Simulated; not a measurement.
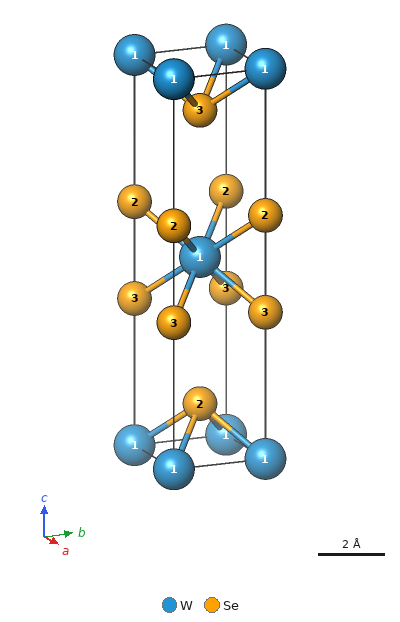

**Figure 1.** The starting structure (ball-and-stick view of the cell 2 times as large as that of the calculation, set on its symmetry axes, seen slightly off an axis; atoms are numbered from 1 in the order of the input).

# WSe2: geometry relaxation (part 1 of 2)

The run: geometry relaxation of WSe2 (3 atoms in the cell). Method and program: DFT, r2SCAN+rVV10, plane waves, PAW, no spin polarisation.

The structure was built on a prototype by a generator. The geometry comes from this level: PBEsol. Figures and captions count atoms from 1; the log counts them from 0 in places.

## Log
```
basis.fft_grid_basis auto: the FFT boxes are laid along the combinations [[1, -1, 0], [0, 1, 0], [1, 0, 1]] of the cell's own vectors, 4.321, 6.567 and 3.056 Å long. The dense box has 36×54×25 points. Along the cell's own vectors, as sized, it would have 54×54×54, 3.24 times as many. Of the 16 symmetry operations that the crystal satisfies within crystal.symmetry.tolerance (time reversal apart; of a slab, those that keep its plane) the dense box along the cell's own vectors carries 16, and the one as laid loses 14 of those. basis.fft_grid_basis: typed keeps the cell's own vectors: state it where this run's energies or levels are differenced outside the engine with another run's, or held beside a run that keeps those vectors. Those combinations have planes normal to reciprocal vector 3, as the cell's own vectors have. Each planar average written beside output.write_density, output.write_potential has a row for each plane of the box: 25. The volumetric files lie along those combinations, not along the cell's own vectors: a cube or XSF file states them, and fields.json those of NumPy files.
Engine: dft, aarch64-unknown-linux-gnu
Pseudopotentials: kind: paw
Pseudopotential: W, paw, valence charge 14, recommended cutoff 500 eV (meta_gga), W.paw
Pseudopotential: Se, paw, valence charge 16, recommended cutoff 500 eV (meta_gga), Se.paw
Functional definition: r2SCAN+rVV10
  parameter k0 = 0.174
  parameter k1 = 0.065
  parameter a1 = 4.9479
  exchange = r2scan_x(k0 = k0, k1 = k1, a1 = a1)
  correlation = r2scan_c + rvv10(11.95, 0.0093)
Crystal: 3 atoms, lattice volume = 57.894 Å³
Basis set: ecut = 500 eV, 1483 PW (Γ), FFT grids on a1−a2, a2, a1+a3, exchange–correlation on 144×216×100 points (64 copies of the dense FFT grid, shifted against one another)
Bands: 28, of which v1, the nominal top of the filled ones, is band 23 counted from 1 (22 counted from 0)
Symmetry: 16 space group operations
Space group: I4/mmm (ITA 139), of the structure as read, at distance tolerance 3.9e-5 Å
k-points: 102 of 1000
Non-local potential: W, projectors of the file, l = 0: 3, l = 1: 2, l = 2: 2, l = 3: 1
Non-local potential: Se, projectors of the file, l = 0: 2, l = 1: 2, l = 2: 3, l = 3: 1
PAW form: soft (Blöchl's): semilocal exchange-correlation on the pseudo side does not see the compensation charge
rVV10 density: all electrons in the spheres
PAW frozen core: W, regenerated for the run's functional (the file was generated under x = pbe(κ = 0.804, μ = 0.2195149727645171), c = pbe(β = 0.06672455060314922))
PAW frozen core: Se, regenerated for the run's functional (the file was generated under x = pbe(κ = 0.804, μ = 0.2195149727645171), c = pbe(β = 0.06672455060314922))
PAW one-centre angular grid: W, 590 points (default); XC on 160 Gauss nodes
PAW one-centre angular grid: Se, 590 points (default); XC on 160 Gauss nodes
Initial density: superposition of atomic densities (neutral atoms: chi_scale 0, normalization atom), corrected by the library's trained network
Initial wavefunctions: pseudopotential atomic-orbital guess
Functional: x = r2scan, c = r2scan + rvv10(b = 11.95, C = 0.0093); τ floored in thin density (d = 2e-4 eV/Å³)
SCF iter   1: F=—  HF=-21348.637640 eV  |F-HF|=—  |Δ(HF+E_count)|=         —  Δρ=7.56e-3  dr2=7.37e-2  dr2_τ=3.39e-2  ethr=1.77e-3  ⟨swp⟩=6.2  Hψ=12068  notcnv=0
preconditioner: auto → LDOS  [metal: Δε(μ)=0.010 eV  Ē_g=9.484 eV  σ=0.030 eV  W_gap=0.08  n_scr=20 (ndim 8)  ℏωp=20.7 eV  f_vac=0.038  D(μ)=1.10/eV (n_scr^D=2)  β→1.0]
SCF iter   2: F=—  HF=-21348.701400 eV  |F-HF|=—  |Δ(HF+E_count)|=   6.38e-2  Δρ=6.07e-3  dr2=6.47e-2  dr2_τ=8.11e-3  ethr=1.60e-4  ⟨swp⟩=3.9  Hψ=6634  notcnv=0  defer=63
SCF iter   3: F=—  HF=-21348.691795 eV  |F-HF|=—  |Δ(HF+E_count)|=   9.60e-3  Δρ=1.63e-3  dr2=4.21e-3  dr2_τ=1.74e-4  ethr=1.41e-4  ⟨swp⟩=2.1  Hψ=3861  notcnv=0  defer=63
SCF iter   4: F=—  HF=-21348.691543 eV  |F-HF|=—  |Δ(HF+E_count)|=   2.53e-4  Δρ=3.88e-4  dr2=1.39e-4  dr2_τ=2.88e-6  ethr=9.16e-6  ⟨swp⟩=2.0  Hψ=3852  notcnv=0  defer=63
SCF iter   5: F=—  HF=-21348.691539 eV  |F-HF|=—  |Δ(HF+E_count)|=   4.09e-6  Δρ=8.24e-5  dr2=5.49e-6  dr2_τ=4.69e-7  ethr=3.02e-7  ⟨swp⟩=3.0  Hψ=5114  notcnv=0  defer=63
SCF iter   6: F=—  HF=-21348.691539 eV  |F-HF|=—  |Δ(HF+E_count)|=   6.69e-7  Δρ=1.91e-5  dr2=1.09e-7  dr2_τ=1.37e-8  ethr=1.19e-8  ⟨swp⟩=3.0  Hψ=5072  notcnv=0  defer=63
SCF iter   7: F=-21348.691540 eV  HF=-21348.691540 eV  |F-HF|=1.37e-8  |Δ(HF+E_count)|=   2.25e-7  Δρ=4.49e-6  dr2=5.67e-9  dr2_τ=7.99e-10  ethr=2.17e-10  ⟨swp⟩=9.6  Hψ=17574  notcnv=0
SCF 1 converged in 7 iterations: F = -21348.691540 eV  dr2 = 5.67e-9
  greatest PAW one-centre occupation: 1.000 electrons in one spin orbital (limit 2), on the Se atom at site 2 (counted from 0), in its partial waves of l = 2
relax step   1: F+E_penalty+E_count = -21348.69153962 eV  Δ(F+E_penalty+E_count) = +0.000e0 eV  max|allowed force component| = 1.521e-1 eV/Å  Δτ_max = 0.0000 Å  P = +1.790 GPa  Ω = 57.894 Å³  (7 SCF iters, dr2 threshold 1.00e-7 eV, accepted)
Crystal: 3 atoms, lattice volume = 59.317 Å³
rVV10 density: all electrons in the spheres
Initial density: handed on by an earlier stage of this run
Initial wavefunctions: those handed on with the density
iter 1 solved again at ethr=8.70e-5 eV; its pass at ethr=3.10e-3 eV (dr2=4.00e-2 eV) is discarded
SCF iter   1: F=—  HF=-21348.674310 eV  |F-HF|=—  |Δ(HF+E_count)|=         —  Δρ=4.24e-3  dr2=4.03e-2  dr2_τ=2.02e-2  ethr=8.70e-5  ⟨swp⟩=1.2  Hψ=13711  notcnv=0
preconditioner: auto → LDOS  [metal: Δε(μ)=0.032 eV  Ē_g=9.230 eV  σ=0.030 eV  W_gap=0.26  n_scr=20 (ndim 8)  ℏωp=20.5 eV  f_vac=0.045  D(μ)=1.09/eV (n_scr^D=2)  β→1.0]
SCF iter   2: F=—  HF=-21348.697932 eV  |F-HF|=—  |Δ(HF+E_count)|=   2.36e-2  Δρ=5.98e-3  dr2=7.21e-2  dr2_τ=5.38e-3  ethr=8.70e-5  ⟨swp⟩=3.0  Hψ=4390  notcnv=0
SCF iter   3: F=—  HF=-21348.689137 eV  |F-HF|=—  |Δ(HF+E_count)|=   8.80e-3  Δρ=1.98e-3  dr2=7.03e-3  dr2_τ=1.01e-5  ethr=8.70e-5  ⟨swp⟩=2.0  Hψ=3857  notcnv=0  defer=9
SCF iter   4: F=—  HF=-21348.688202 eV  |F-HF|=—  |Δ(HF+E_count)|=   9.35e-4  Δρ=2.50e-4  dr2=1.09e-4  dr2_τ=1.50e-6  ethr=1.53e-5  ⟨swp⟩=1.9  Hψ=3674  notcnv=0  defer=9
SCF iter   5: F=—  HF=-21348.688187 eV  |F-HF|=—  |Δ(HF+E_count)|=   1.53e-5  Δρ=6.34e-5  dr2=4.48e-6  dr2_τ=5.96e-7  ethr=2.37e-7  ⟨swp⟩=2.0  Hψ=3688  notcnv=0  defer=9
SCF iter   6: F=—  HF=-21348.688185 eV  |F-HF|=—  |Δ(HF+E_count)|=   1.35e-6  Δρ=1.88e-5  dr2=3.38e-7  dr2_τ=1.29e-8  ethr=9.73e-9  ⟨swp⟩=2.0  Hψ=4066  notcnv=0  defer=9
SCF iter   7: F=-21348.688185 eV  HF=-21348.688185 eV  |F-HF|=1.13e-10  |Δ(HF+E_count)|=   2.22e-8  Δρ=2.71e-6  dr2=3.47e-9  dr2_τ=2.13e-10  ethr=6.52e-10  ⟨swp⟩=9.2  Hψ=16892  notcnv=0
SCF 2 converged in 7 iterations: F = -21348.688185 eV  dr2 = 3.47e-9
relax step   2: F+E_penalty+E_count = -21348.68818534 eV  Δ(F+E_penalty+E_count) = +3.354e-3 eV  max|allowed force component| = 1.272e-1 eV/Å  Δτ_max = 0.0037 Å  P = -2.173 GPa  Ω = 59.317 Å³  energy of the carried Pulay correction = -2.865e-4 eV  (7 SCF iters, dr2 threshold 3.00e-7 eV, rejected (line search))
Crystal: 3 atoms, lattice volume = 58.482 Å³
rVV10 density: all electrons in the spheres
iter 1 solved again at ethr=3.02e-5 eV; its pass at ethr=3.10e-3 eV (dr2=1.39e-2 eV) is discarded
SCF iter   1: F=—  HF=-21348.690711 eV  |F-HF|=—  |Δ(HF+E_count)|=         —  Δρ=2.46e-3  dr2=1.39e-2  dr2_τ=6.88e-3  ethr=3.02e-5  ⟨swp⟩=2.0  Hψ=12109  notcnv=0
preconditioner: auto → LDOS  [metal: Δε(μ)=0.033 eV  Ē_g=9.314 eV  σ=0.030 eV  W_gap=0.26  n_scr=20 (ndim 8)  ℏωp=20.6 eV  f_vac=0.038  D(μ)=0.82/eV (n_scr^D=2)  β→1.0]
SCF iter   2: F=—  HF=-21348.700074 eV  |F-HF|=—  |Δ(HF+E_count)|=   9.36e-3  Δρ=4.06e-3  dr2=3.53e-2  dr2_τ=2.20e-3  ethr=3.02e-5  ⟨swp⟩=2.8  Hψ=4229  notcnv=0  recentre
SCF iter   3: F=—  HF=-21348.695136 eV  |F-HF|=—  |Δ(HF+E_count)|=   4.94e-3  Δρ=3.06e-4  dr2=4.33e-5  dr2_τ=3.05e-6  ethr=3.02e-5  ⟨swp⟩=2.0  Hψ=4037  notcnv=0
SCF iter   4: F=—  HF=-21348.695124 eV  |F-HF|=—  |Δ(HF+E_count)|=   1.22e-5  Δρ=1.33e-4  dr2=1.33e-5  dr2_τ=2.37e-7  ethr=9.42e-8  ⟨swp⟩=2.0  Hψ=3885  notcnv=0
SCF iter   5: F=—  HF=-21348.695130 eV  |F-HF|=—  |Δ(HF+E_count)|=   5.82e-6  Δρ=6.02e-5  dr2=4.92e-6  dr2_τ=1.39e-7  ethr=2.89e-8  ⟨swp⟩=2.0  Hψ=3784  notcnv=0
SCF iter   6: F=—  HF=-21348.695127 eV  |F-HF|=—  |Δ(HF+E_count)|=   2.46e-6  Δρ=2.79e-5  dr2=1.03e-6  dr2_τ=8.20e-9  ethr=1.07e-8  ⟨swp⟩=1.7  Hψ=2969  notcnv=0
SCF iter   7: F=—  HF=-21348.695128 eV  |F-HF|=—  |Δ(HF+E_count)|=   6.36e-7  Δρ=6.69e-6  dr2=7.14e-8  dr2_τ=2.61e-10  ethr=2.25e-9  ⟨swp⟩=1.4  Hψ=2923  notcnv=0
SCF iter   8: F=—  HF=-21348.695128 eV  |F-HF|=—  |Δ(HF+E_count)|=   9.06e-9  Δρ=2.00e-6  dr2=4.97e-9  dr2_τ=1.03e-10  ethr=1.55e-10  ⟨swp⟩=2.0  Hψ=3427  notcnv=0
SCF iter   9: F=-21348.695128 eV  HF=-21348.695128 eV  |F-HF|=1.82e-11  |Δ(HF+E_count)|=  4.98e-10  Δρ=1.70e-7  dr2=9.92e-12  dr2_τ=9.99e-13  ethr=1.00e-12  ⟨swp⟩=6.3  Hψ=15428  notcnv=0
SCF 3 converged in 9 iterations: F = -21348.695128 eV  dr2 = 9.92e-12
relax step   3: F+E_penalty+E_count = -21348.69512768 eV  Δ(F+E_penalty+E_count) = -3.588e-3 eV  max|allowed force component| = 4.775e-2 eV/Å  Δτ_max = 0.0047 Å  P = -0.088 GPa  Ω = 58.482 Å³  energy of the carried Pulay correction = -1.194e-4 eV  (9 SCF iters, accepted)
Crystal: 3 atoms, lattice volume = 58.728 Å³
rVV10 density: all electrons in the spheres
iter 1 solved again at ethr=2.18e-6 eV; its pass at ethr=3.10e-3 eV (dr2=1.00e-3 eV) is discarded
SCF iter   1: F=—  HF=-21348.694132 eV  |F-HF|=—  |Δ(HF+E_count)|=         —  Δρ=7.13e-4  dr2=9.55e-4  dr2_τ=7.11e-4  ethr=2.18e-6  ⟨swp⟩=2.1  Hψ=12219  notcnv=0
preconditioner: auto → LDOS  [metal: Δε(μ)=0.017 eV  Ē_g=9.326 eV  σ=0.030 eV  W_gap=0.14  n_scr=20 (ndim 8)  ℏωp=20.6 eV  f_vac=0.046  D(μ)=1.08/eV (n_scr^D=2)  β→1.0]
SCF iter   2: F=—  HF=-21348.695137 eV  |F-HF|=—  |Δ(HF+E_count)|=   1.01e-3  Δρ=9.13e-4  dr2=1.99e-3  dr2_τ=9.08e-5  ethr=2.08e-6  ⟨swp⟩=3.1  Hψ=6450  notcnv=0
SCF iter   3: F=—  HF=-21348.694851 eV  |F-HF|=—  |Δ(HF+E_count)|=   2.86e-4  Δρ=2.65e-4  dr2=1.22e-4  dr2_τ=3.42e-7  ethr=2.08e-6  ⟨swp⟩=2.0  Hψ=3549  notcnv=0
SCF iter   4: F=—  HF=-21348.694841 eV  |F-HF|=—  |Δ(HF+E_count)|=   1.05e-5  Δρ=2.32e-5  dr2=4.60e-7  dr2_τ=1.75e-8  ethr=2.65e-7  ⟨swp⟩=2.0  Hψ=3432  notcnv=0
SCF iter   5: F=-21348.694841 eV  HF=-21348.694841 eV  |F-HF|=2.36e-8  |Δ(HF+E_count)|=   1.88e-7  Δρ=6.88e-6  dr2=4.73e-8  dr2_τ=2.92e-9  ethr=5.75e-10  ⟨swp⟩=10.0  Hψ=21281  notcnv=0
SCF 4 converged in 5 iterations: F = -21348.694841 eV  dr2 = 4.73e-8
  Residual-converged pass: ⟨swp⟩=1.0  Hψ=3264  notcnv=0  max |occ|·‖R‖ = 7.1e-9 eV (tolerance 1.0e-8 eV)  dr2=4.73e-8  dr2_τ=2.92e-9  dr2_onsite=3.87e-9  max |Δocc| = 8.8e-11
relax step   4: F+E_penalty+E_count = -21348.69484064 eV  Δ(F+E_penalty+E_count) = +2.870e-4 eV  max|allowed force component| = 5.896e-2 eV/Å  Δτ_max = 0.0088 Å  P = -0.091 GPa  Ω = 58.728 Å³  energy of the carried Pulay correction = -1.689e-4 eV  (5 SCF iters, dr2 threshold 2.64e-7 eV, rejected (line search))
Crystal: 3 atoms, lattice volume = 58.542 Å³
rVV10 density: all electrons in the spheres
iter 1 solved again at ethr=1.18e-6 eV; its pass at ethr=3.10e-3 eV (dr2=5.41e-4 eV) is discarded
SCF iter   1: F=—  HF=-21348.694957 eV  |F-HF|=—  |Δ(HF+E_count)|=         —  Δρ=5.00e-4  dr2=5.33e-4  dr2_τ=3.54e-4  ethr=1.18e-6  ⟨swp⟩=2.2  Hψ=11996  notcnv=0
preconditioner: auto → LDOS  [metal: Δε(μ)=0.019 eV  Ē_g=9.328 eV  σ=0.030 eV  W_gap=0.16  n_scr=20 (ndim 8)  ℏωp=20.6 eV  f_vac=0.041  D(μ)=0.99/eV (n_scr^D=2)  β→1.0]
SCF iter   2: F=—  HF=-21348.695444 eV  |F-HF|=—  |Δ(HF+E_count)|=   4.87e-4  Δρ=7.20e-4  dr2=1.24e-3  dr2_τ=6.00e-5  ethr=1.16e-6  ⟨swp⟩=3.0  Hψ=5942  notcnv=0  recentre
SCF iter   3: F=—  HF=-21348.695257 eV  |F-HF|=—  |Δ(HF+E_count)|=   1.86e-4  Δρ=1.19e-4  dr2=6.06e-6  dr2_τ=2.73e-7  ethr=1.16e-6  ⟨swp⟩=2.0  Hψ=3646  notcnv=0
SCF iter   4: F=—  HF=-21348.695261 eV  |F-HF|=—  |Δ(HF+E_count)|=   3.67e-6  Δρ=6.17e-5  dr2=4.27e-6  dr2_τ=2.60e-7  ethr=1.32e-8  ⟨swp⟩=2.7  Hψ=4917  notcnv=0
SCF iter   5: F=—  HF=-21348.695260 eV  |F-HF|=—  |Δ(HF+E_count)|=   8.01e-7  Δρ=2.20e-5  dr2=8.96e-7  dr2_τ=1.12e-8  ethr=9.28e-9  ⟨swp⟩=2.0  Hψ=3220  notcnv=0
SCF iter   6: F=—  HF=-21348.695260 eV  |F-HF|=—  |Δ(HF+E_count)|=   8.89e-8  Δρ=7.70e-6  dr2=7.88e-8  dr2_τ=2.68e-9  ethr=1.95e-9  ⟨swp⟩=2.0  Hψ=3104  notcnv=0
SCF iter   7: F=—  HF=-21348.695260 eV  |F-HF|=—  |Δ(HF+E_count)|=   7.84e-9  Δρ=6.14e-7  dr2=2.92e-10  dr2_τ=1.52e-11  ethr=1.71e-10  ⟨swp⟩=2.0  Hψ=3364  notcnv=0
SCF iter   8: F=-21348.695260 eV  HF=-21348.695260 eV  |F-HF|=3.64e-12  |Δ(HF+E_count)|=  3.64e-12  Δρ=1.66e-7  dr2=6.85e-12  dr2_τ=1.22e-12  ethr=1.00e-12  ⟨swp⟩=7.6  Hψ=14392  notcnv=0
SCF 5 converged in 8 iterations: F = -21348.695260 eV  dr2 = 6.85e-12
relax step   5: F+E_penalty+E_count = -21348.69526010 eV  Δ(F+E_penalty+E_count) = -1.324e-4 eV  max|allowed force component| = 8.308e-5 eV/Å  Δτ_max = 0.0034 Å  P = +0.003 GPa  Ω = 58.542 Å³  energy of the carried Pulay correction = -1.314e-4 eV  (8 SCF iters, accepted)
Basis set: ecut = 500 eV, 1483 PW (Γ), FFT grids on a1−a2, a2, a1+a3, exchange–correlation on 144×216×108 points (64 copies of the dense FFT grid, shifted against one another)
rVV10 density: all electrons in the spheres
Initial wavefunctions: pseudopotential atomic-orbital guess (no wavefunctions were taken with the density)
iter 1 solved again at ethr=3.45e-8 eV; its pass at ethr=3.10e-3 eV (dr2=1.59e-5 eV) is discarded
SCF iter   1: F=—  HF=-21348.695386 eV  |F-HF|=—  |Δ(HF+E_count)|=         —  Δρ=2.90e-5  dr2=3.03e-8  dr2_τ=3.30e-7  ethr=3.45e-8  ⟨swp⟩=4.0  Hψ=19568  notcnv=0
preconditioner: auto → LDOS  [metal: Δε(μ)=0.014 eV  Ē_g=9.329 eV  σ=0.030 eV  W_gap=0.12  n_scr=20 (ndim 8)  ℏωp=20.6 eV  f_vac=0.041  D(μ)=1.01/eV (n_scr^D=2)  β→1.0]
SCF iter   2: F=—  HF=-21348.695390 eV  |F-HF|=—  |Δ(HF+E_count)|=   4.28e-6  Δρ=1.37e-6  dr2=1.81e-9  dr2_τ=1.33e-10  ethr=6.59e-11  ⟨swp⟩=3.3  Hψ=6005  notcnv=0
SCF iter   3: F=—  HF=-21348.695390 eV  |F-HF|=—  |Δ(HF+E_count)|=  1.20e-10  Δρ=7.96e-7  dr2=1.02e-9  dr2_τ=1.61e-11  ethr=3.92e-12  ⟨swp⟩=2.4  Hψ=5165  notcnv=0
SCF iter   4: F=—  HF=-21348.695390 eV  |F-HF|=—  |Δ(HF+E_count)|=  3.38e-10  Δρ=2.63e-7  dr2=7.77e-11  dr2_τ=1.04e-12  ethr=2.21e-12  ⟨swp⟩=3.0  Hψ=5170  notcnv=0
SCF iter   5: F=-21348.695390 eV  HF=-21348.695390 eV  |F-HF|=2.91e-11  |Δ(HF+E_count)|=  5.46e-11  Δρ=9.70e-8  dr2=2.46e-11  dr2_τ=3.49e-13  ethr=1.00e-12  ⟨swp⟩=7.2  Hψ=14247  notcnv=0
SCF 6 converged in 5 iterations: F = -21348.695390 eV  dr2 = 2.46e-11
relax step   6: F+E_penalty+E_count = -21348.69539032 eV  Δ(F+E_penalty+E_count) = -1.302e-4 eV  max|allowed force component| = 9.434e-5 eV/Å  Δτ_max = 0.0000 Å  P = +0.004 GPa  Ω = 58.542 Å³  stress off target by 5.53e-3 GPa  SCF on the basis re-selected at this cell (its energy is not comparable with the rows above)  (5 SCF iters)
```

Time and hardware: the r2SCAN+rVV10 relaxation behind this (3 atoms in its input) took 1.7 min on 2 threads of Arm Neoverse V2, with a peak memory of 0.73 GiB. The command was `dft run input.yaml --threads 2 --pin off --max-ram 2211MiB --backend cpu --events-out ev --progress --plain --runs-dir out`. The host was shared, and the program was a development build.
